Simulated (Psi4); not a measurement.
# C3H7F (1-fluoropropane) at r2SCAN/6-31G(d) (spherical functions)

What is the vertical ionisation energy of C3H7F (1-fluoropropane) at r2SCAN/6-31G* (spherical functions)? 

Program for the calculation: Psi4 1.11.

2 further runs of the same task are left out: 1 that didn't finish, 1 set aside as unsound or not needed.

### 1 Starting point

C3H7F has 11 atoms, charge 0, and is taken as a singlet. As SMILES, `CCCF`. The shape is that of a PBE0-D4/def2-TZVP optimisation. This is one conformer, not always the lowest.

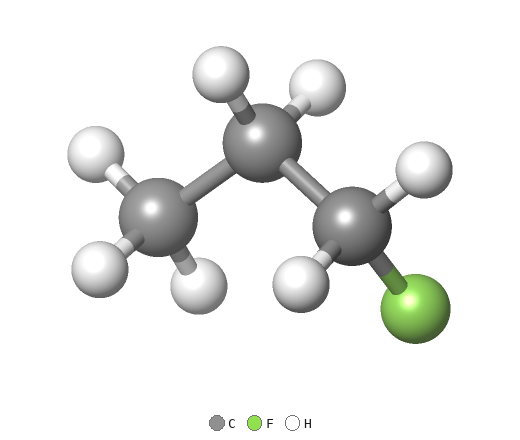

The structure, seen from a chosen angle (carbon grey, fluorine green, hydrogen white).

### 2 Energy and forces at r2SCAN/6-31G(d) (spherical functions)

Contents of job.json:

```json
{
  "schema_name": "qcschema_input",
  "schema_version": 1,
  "molecule": {
    "schema_name": "qcschema_molecule",
    "schema_version": 2,
    "symbols": ["C", "C", "C", "F", "H", "H", "H", "H", "H", "H", "H"],
    "geometry": [-0.54732138, 2.35350271, -0.29088554, 0.89136492, -0.08482981, -0.7617675, 0.01593039, -2.23739794, 0.88463749, -2.49014881, -2.81436912, 0.37715154, -2.56460402, 2.09340081, -0.63290707, 0.11837244, 3.86365845, -1.52884513, -0.31458271, 2.98894202, 1.66188185, 0.71492119, -0.65537592, -2.74242724, 2.91301282, 0.18755532, -0.40396675, 0.13829016, -1.74589907, 2.89224473, 1.12476499, -3.94920635, 0.54490253],
    "molecular_charge": 0,
    "molecular_multiplicity": 1,
    "fix_symmetry": "c1"
  },
  "driver": "gradient",
  "model": {
    "method": "r2scan",
    "basis": "6-31G*"
  },
  "keywords": {
    "puream": true,
    "e_convergence": 1e-09,
    "d_convergence": 1e-08,
    "scf_type": "pk",
    "dft_radial_points": 99,
    "dft_spherical_points": 590
  }
}
```

Started as:

```sh
psi4 --qcschema job.json -n 1 --memory 1600MB
```

stdout:

```text
[...]
  Running in c1 symmetry.
[...]
  Nuclear repulsion =  130.744369179972807
[...]
  Multiplicity = 1
[...]
  Nalpha       = 17
  Nbeta        = 17
[...]
    Number of basis functions: 70
[...]
   @RKS iter   1:  -217.95373873299638   -2.68130e-01   1.04574e-02 ADIIS/DIIS
[...]
   @RKS iter  12:  -218.23846271632135   -5.68434e-13   1.48636e-09 DIIS
[...]
    Orbital Energies [Eh]
    ---------------------
    Doubly Occupied:
       1A    -24.462034     2A    -10.104269     3A    -10.040403
       4A    -10.027490     5A     -1.129247     6A     -0.753025
       7A     -0.649545     8A     -0.559102     9A     -0.454770
      10A     -0.448210    11A     -0.415179    12A     -0.391166
      13A     -0.348305    14A     -0.334277    15A     -0.313763
      16A     -0.279957    17A     -0.279270
[...]
  @RKS Final Energy:  -218.23846271632135
   => Energetics <=
    Nuclear Repulsion Energy =            130.7443691799728072
    One-Electron Energy =                -556.9211644457147941
    Two-Electron Energy =                 237.2244037624539885
    DFT Exchange-Correlation Energy =     -29.2860712130333667
    Empirical Dispersion Energy =           0.0000000000000000
    VV10 Nonlocal Energy =                  0.0000000000000000
    Total Energy =                       -218.2384627163213509
[...]
 Multipole Moments:
 ------------------------------------------------------------------------------------
     Multipole            Electronic (a.u.)      Nuclear  (a.u.)        Total (a.u.)
 ------------------------------------------------------------------------------------
 L = 1.  Multiply by 2.5417464519 to convert [e a0] to [Debye]
 Dipole X            :         -3.6519957            4.2568865            0.6048908
 Dipole Y            :         -4.9860104            5.1952610            0.2092506
 Dipole Z            :          0.5815439           -0.5286460            0.0528979
 Magnitude           :                                                    0.6422437
[...]
  -Total Gradient:
     Atom            X                  Y                   Z
    ------   -----------------  -----------------  -----------------
       1        0.001224377584    -0.001498109571     0.000006717493
       2       -0.002179544425     0.000302002720     0.000723504272
       3       -0.000301035105     0.002297040751    -0.001974289803
       4        0.006551978281    -0.000435488020     0.002260889791
       5        0.002812573788     0.001265592144     0.000348471742
       6       -0.000941265261    -0.002214667001     0.001742881471
       7       -0.000331391312    -0.000796834120    -0.002877147221
       8        0.000598691990     0.000892798296     0.002797325719
       9       -0.003084019086    -0.000917408659    -0.000275660075
      10       -0.001537004745    -0.001112826869    -0.002991919536
      11       -0.002775277574     0.002244766632     0.000239787847
[...]
```

It took 59 s on 1 thread of Intel Xeon Platinum 8488C (Sapphire Rapids), shared host; peak memory 1.2 GiB.

### 3 The doublet cation at the same level

Contents of input.inp:

```
memory 1600 MB

molecule system {
  1 2
  C     -0.289630     1.245420    -0.153930
  C      0.471690    -0.044890    -0.403110
  C      0.008430    -1.183980     0.468130
  F     -1.317730    -1.489300     0.199580
  H     -1.357130     1.107780    -0.334920
  H      0.062640     2.044560    -0.809030
  H     -0.166470     1.581680     0.879430
  H      0.378320    -0.346810    -1.451230
  H      1.541500     0.099250    -0.213770
  H      0.073180    -0.923890     1.530510
  H      0.595200    -2.089830     0.288350
  symmetry c1
}

set basis 6-31G*
set reference uks
set puream true
set e_convergence 1e-09
set d_convergence 1e-08
set scf_type pk
set dft_radial_points 99
set dft_spherical_points 590
set maxiter 100

gradient("r2scan")
```

Started as:

```sh
psi4 -n 1 input.inp input.out
```

input.out:

```text
[...]
  Running in c1 symmetry.
[...]
  Nuclear repulsion =  130.744369235261161
[...]
  Multiplicity = 2
[...]
  Nalpha       = 17
  Nbeta        = 16
[...]
    Number of basis functions: 70
[...]
   @UKS iter   1:  -217.51305642065961    1.72553e-01   1.07640e-02 DIIS/ADIIS
[...]
   @UKS iter  23:  -217.82997101798347   -9.77707e-12   7.88759e-09 DIIS
[...]
   @S^2 Observed:                7.523620409E-01
[...]
  @UKS Final Energy:  -217.82997101798347
   => Energetics <=
    Nuclear Repulsion Energy =            130.7443692352611606
    One-Electron Energy =                -547.8144096701701073
    Two-Electron Energy =                 228.1197444384014261
    DFT Exchange-Correlation Energy =     -28.8796750214759399
    Empirical Dispersion Energy =           0.0000000000000000
    VV10 Nonlocal Energy =                  0.0000000000000000
    Total Energy =                       -217.8299710179834676
[...]
 Multipole Moments:
 ------------------------------------------------------------------------------------
     Multipole            Electronic (a.u.)      Nuclear  (a.u.)        Total (a.u.)
 ------------------------------------------------------------------------------------
 L = 1.  Multiply by 2.5417464519 to convert [e a0] to [Debye]
 Dipole X            :         -3.2139733            4.2568865            1.0429132
 Dipole Y            :         -4.6600387            5.1952610            0.5352223
 Dipole Z            :          0.6296737           -0.5286460            0.1010277
 Magnitude           :                                                    1.1765787
[...]
  -Total Gradient:
     Atom            X                  Y                   Z
    ------   -----------------  -----------------  -----------------
       1        0.002395445765     0.029393860565     0.002883822791
       2       -0.001340358026    -0.063845810665    -0.007501393571
       3        0.014440228060     0.067680137987     0.017466817740
       4       -0.018103489267    -0.009868152834    -0.006277820628
       5        0.003083523864    -0.001259428709     0.009767723232
       6       -0.001676966237    -0.016251017930     0.004208059938
       7       -0.011628183188    -0.008651585154    -0.003738038281
       8        0.014070652112     0.012760440744     0.006714643749
       9       -0.002489182484     0.002514243247    -0.012302945401
      10       -0.000484512587    -0.015045212951    -0.008876093138
      11        0.001740565030     0.002588342729    -0.002283650266
[...]
```

Run time: 2.3 min. Hardware: 1 thread of Intel Xeon Platinum 8488C (Sapphire Rapids), shared host; peak memory 1.2 GiB.

### 4 Results

Level: r2SCAN/6-31G* (spherical functions).

| quantity | value |
| --- | --- |
| singlet C3H7F: total energy | -218.23846 Eh |
| singlet C3H7F: dipole moment | 1.63 D |
| singlet C3H7F: HOMO energy | -7.60 eV |
| singlet C3H7F: LUMO energy | 2.47 eV |
| singlet C3H7F: HOMO–LUMO gap | 10.07 eV |
| singlet C3H7F: largest force on an atom | 0.357 eV/Å |
| doublet cation: total energy | -217.82997 Eh |
| doublet cation: HOMO energy (highest over α and β) | -14.78 eV |
| doublet cation: LUMO energy (lowest over α and β) | -14.46 eV |
| doublet cation: ⟨S²⟩ | 0.752 |
| doublet cation: largest force on an atom | 3.670 eV/Å |
| vertical ionisation energy (to the doublet cation) | 11.116 eV |

What this shows: Removing an electron at fixed nuclei costs 11.12 eV (256 kcal/mol). The largest force (singlet C3H7F) is 0.36 eV/Å: the shape isn't a stationary point for this species at this level. −ε(HOMO) before ionisation, 7.60 eV, is 3.52 eV below this ionisation energy.
